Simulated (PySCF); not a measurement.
Geometry relaxation, with input and output: C4H3ClSSi

C4H3ClSSi, computed with PBE0-D3(BJ)/def2-SVP geometry optimisation, gas phase (PySCF 2.14.0).

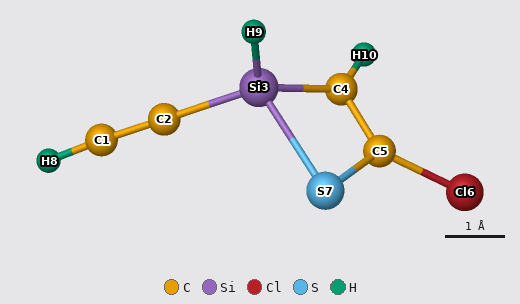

**Figure 1.** The input geometry (ball-and-stick view, seen at a tilt; atoms are numbered from 1 in the order of the input).

The input:
```
{"job": {"xc": "PBE0", "basis": "def2-SVP", "d3": "d3bj", "grid": 1, "shake": 0.01, "kind": "geom"}, "charge": 0, "multiplicity": 1}
C      2.917240     0.181870    -0.229660
C      1.820830    -0.162450     0.174500
Si     0.163280    -0.696540     0.800520
C     -1.262650    -0.389550    -0.298200
C     -1.835130     0.626970     0.378210
Cl    -3.254360     1.505980     0.026100
S     -0.841120     1.022360     1.798170
H      3.847030     0.534020    -0.599960
H      0.196990    -1.820370     1.742000
H     -1.701660    -0.823230    -1.183980
```

The first line tells a small driver script what to run in PySCF; the rest is the geometry in Å.

Hardware: 1 CPU thread, shared host.

Run as:
```bash
OMP_NUM_THREADS=1 python <driver script> task.json out
```

Log:
```
step   0  E = -1300.97664033  max force = 0.029515
step   1  E = -1300.98135026  max force = 0.009329
step   2  E = -1300.98155355  max force = 0.005135
step   3  E = -1300.98198750  max force = 0.001832
step   4  E = -1300.98202972  max force = 0.000766
step   5  E = -1300.98204571  max force = 0.000399
step   6  E = -1300.98204857  max force = 0.000290
optimisation converged
```

Trajectory as extended XYZ (Å, eV, eV/Å), 7 frames, from step=0 to step=6:
```
10
Properties=species:S:1:pos:R:3:forces:R:3 step=0 energy=-35401.37756
C     2.9172    0.1819   -0.2297   -0.7583  -0.1316   0.2204
C     1.8208   -0.1625    0.1745   -0.3795  -0.4798   0.1975
Si    0.1633   -0.6965    0.8005    0.3105   1.5177   0.2166
C    -1.2627   -0.3896   -0.2982   -0.8123  -0.4066  -0.7810
C    -1.8351    0.6270    0.3782    0.8241  -0.1316   0.3995
Cl   -3.2544    1.5060    0.0261    0.0269  -0.1011  -0.0346
S    -0.8411    1.0224    1.7982    0.0933   0.2391   0.4375
H     3.8470    0.5340   -0.6000    0.5917   0.1504  -0.1941
H     0.1970   -1.8204    1.7420    0.1358  -0.4230  -0.0309
H    -1.7017   -0.8232   -1.1840   -0.0323  -0.2335  -0.4310
10
Properties=species:S:1:pos:R:3:forces:R:3 step=1 energy=-35401.50573
C     2.9062    0.2415   -0.3040    0.0550   0.0192   0.0074
C     1.8275   -0.0792    0.1580   -0.0899   0.1574   0.1291
Si    0.1998   -0.5126    0.8556   -0.0021  -0.4689  -0.4797
C    -1.2560   -0.4143   -0.2920    0.1286   0.1366   0.3021
C    -1.8598    0.5412    0.4420   -0.0606  -0.0092  -0.1144
Cl   -3.3856    1.2682    0.1496   -0.0175   0.0355   0.0470
S    -0.9001    1.0544    1.8700   -0.0472   0.1673   0.0763
H     3.8602    0.5346   -0.7061    0.0060  -0.0273  -0.0214
H     0.3212   -1.7749    1.6266    0.0272   0.0339   0.1342
H    -1.6544   -0.8783   -1.1903    0.0004  -0.0444  -0.0807
10
Properties=species:S:1:pos:R:3:forces:R:3 step=2 energy=-35401.51126
C     2.9444    0.2485   -0.2724   -0.0061  -0.0202   0.0172
C     1.8496   -0.0754    0.1492   -0.0987   0.1179  -0.1150
Si    0.2026   -0.5279    0.7821   -0.0605  -0.2193   0.1160
C    -1.3008   -0.4351   -0.2934   -0.0173  -0.0148  -0.2514
C    -1.8829    0.5422    0.4277    0.1176   0.1229   0.2641
Cl   -3.4116    1.2888    0.2036    0.0634  -0.1068  -0.0643
S    -0.8655    1.0711    1.8081   -0.0251   0.1548   0.0566
H     3.9124    0.5369   -0.6436    0.0061  -0.0099   0.0029
H     0.3417   -1.7501    1.6174   -0.0122   0.0045   0.0009
H    -1.7309   -0.9185   -1.1694    0.0326  -0.0292  -0.0269
10
Properties=species:S:1:pos:R:3:forces:R:3 step=3 energy=-35401.52307
C     2.9153    0.2503   -0.2847   -0.0069  -0.0301   0.0131
C     1.8271   -0.0758    0.1525    0.0185   0.0745  -0.0303
Si    0.1960   -0.5434    0.8104   -0.0163  -0.0942   0.0315
C    -1.2766   -0.4226   -0.2983   -0.0086  -0.0367  -0.0491
C    -1.8619    0.5460    0.4346    0.0330   0.0441   0.0592
Cl   -3.3898    1.2787    0.1748    0.0014   0.0082  -0.0125
S    -0.8690    1.0682    1.8346   -0.0324  -0.0017  -0.0272
H     3.8780    0.5367   -0.6712   -0.0036   0.0011   0.0003
H     0.3298   -1.7657    1.6480   -0.0054   0.0280  -0.0224
H    -1.6901   -0.8919   -1.1914    0.0203   0.0069   0.0373
10
Properties=species:S:1:pos:R:3:forces:R:3 step=4 energy=-35401.52422
C     2.9065    0.2541   -0.2861    0.0083  -0.0230   0.0035
C     1.8205   -0.0740    0.1542   -0.0089   0.0394   0.0047
Si    0.1937   -0.5528    0.8179   -0.0015  -0.0344   0.0082
C    -1.2740   -0.4273   -0.2946   -0.0157   0.0028   0.0071
C    -1.8554    0.5483    0.4336    0.0185   0.0010   0.0037
Cl   -3.3721    1.2976    0.1550   -0.0044   0.0108  -0.0037
S    -0.8726    1.0602    1.8420   -0.0063  -0.0030  -0.0214
H     3.8671    0.5425   -0.6762   -0.0023   0.0036  -0.0002
H     0.3287   -1.7740    1.6534    0.0097   0.0013  -0.0042
H    -1.6834   -0.8940   -1.1896    0.0025   0.0014   0.0023
10
Properties=species:S:1:pos:R:3:forces:R:3 step=5 energy=-35401.52465
C     2.9002    0.2558   -0.2833    0.0082  -0.0156  -0.0008
C     1.8145   -0.0727    0.1574   -0.0077   0.0123   0.0090
Si    0.1911   -0.5621    0.8220   -0.0065   0.0042   0.0090
C    -1.2752   -0.4328   -0.2918   -0.0084   0.0060   0.0156
C    -1.8504    0.5511    0.4305    0.0004  -0.0101  -0.0205
Cl   -3.3553    1.3188    0.1367   -0.0038   0.0055   0.0009
S    -0.8733    1.0553    1.8437    0.0099  -0.0011  -0.0052
H     3.8595    0.5464   -0.6748   -0.0006   0.0039   0.0010
H     0.3306   -1.7820    1.6575    0.0113  -0.0075  -0.0004
H    -1.6827   -0.8973   -1.1884   -0.0029   0.0023  -0.0087
10
Properties=species:S:1:pos:R:3:forces:R:3 step=6 energy=-35401.52473
C     2.8986    0.2539   -0.2797    0.0045  -0.0089  -0.0009
C     1.8121   -0.0730    0.1603   -0.0034   0.0022   0.0051
Si    0.1891   -0.5653    0.8240   -0.0076   0.0113   0.0039
C    -1.2764   -0.4346   -0.2914   -0.0031   0.0018   0.0085
C    -1.8489    0.5534    0.4273   -0.0054  -0.0051  -0.0149
Cl   -3.3485    1.3296    0.1278    0.0013  -0.0006  -0.0003
S    -0.8737    1.0549    1.8424    0.0101   0.0004   0.0040
H     3.8579    0.5451   -0.6709    0.0002   0.0017   0.0016
H     0.3317   -1.7856    1.6588    0.0053  -0.0046   0.0001
H    -1.6828   -0.8978   -1.1892   -0.0021   0.0018  -0.0071
```

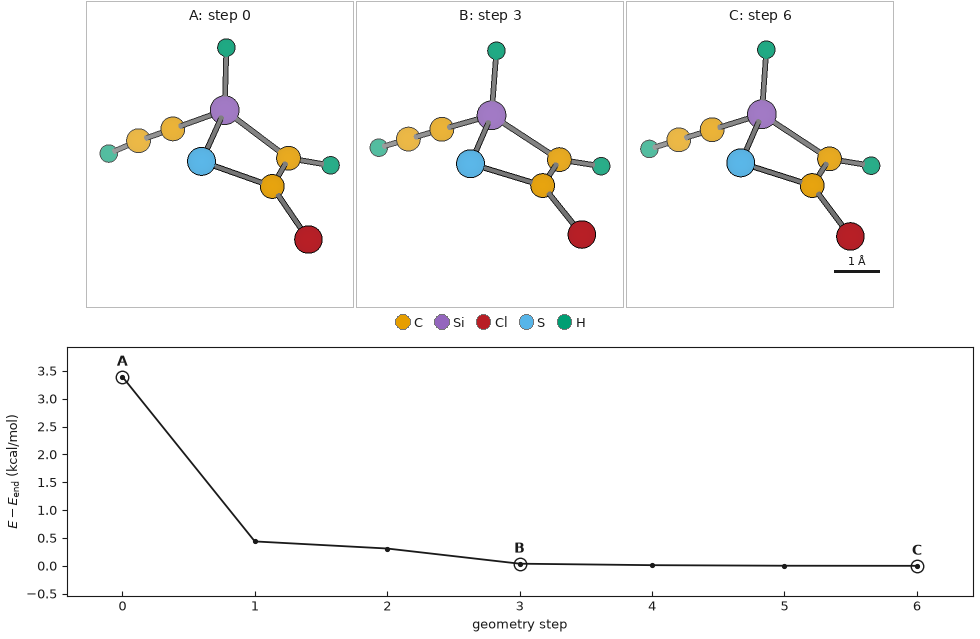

**Figure 2.** Frames of the relaxation (ball-and-stick view, seen at a tilt) above the curves, on which the letters mark them (steps are counted from 0).

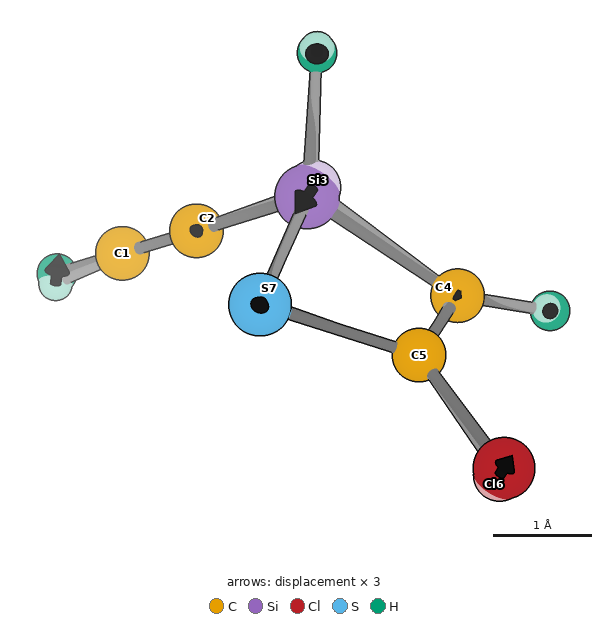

**Figure 3.** Start (faint) and end (solid) with the displacements as black arrows, magnified 3 times (ball-and-stick view, seen at a tilt). The two geometries are laid on each other by the best rigid fit. After 6 geometry steps the energy has fallen by 3.39 kcal/mol. The largest force component goes from 1.5 to 0.015 eV/Å. The largest move after the best rigid fit is that of Si3, 0.12 Å. By element the largest moves are Si 0.12 Å, H 0.12 Å, Cl 0.09 Å, S 0.07 Å, C 0.04 Å. Among the contacts that change: Si3–S7 2.227 → 2.189 Å, C2–Si3 1.851 → 1.821 Å, Si3–C4 1.826 → 1.846 Å, Si3–H9 1.466 → 1.485 Å. Among the angles that change: Si3–C4–C5 99.0° → 93.8°, S7–Si3–H9 108.3° → 113.2°, C2–Si3–H9 114.7° → 110.0°. (Atoms are counted from 1 in the order of the input.)

Results in brief:

```csv
quantity,value
outcome,converged
total energy,−1300.982049 hartree
dipole moment,2.28 D
point group,C1
wall time,49 s
peak memory,0.52 GiB
```

Hardware: one thread of Arm Neoverse V1. The machine was shared with other jobs.
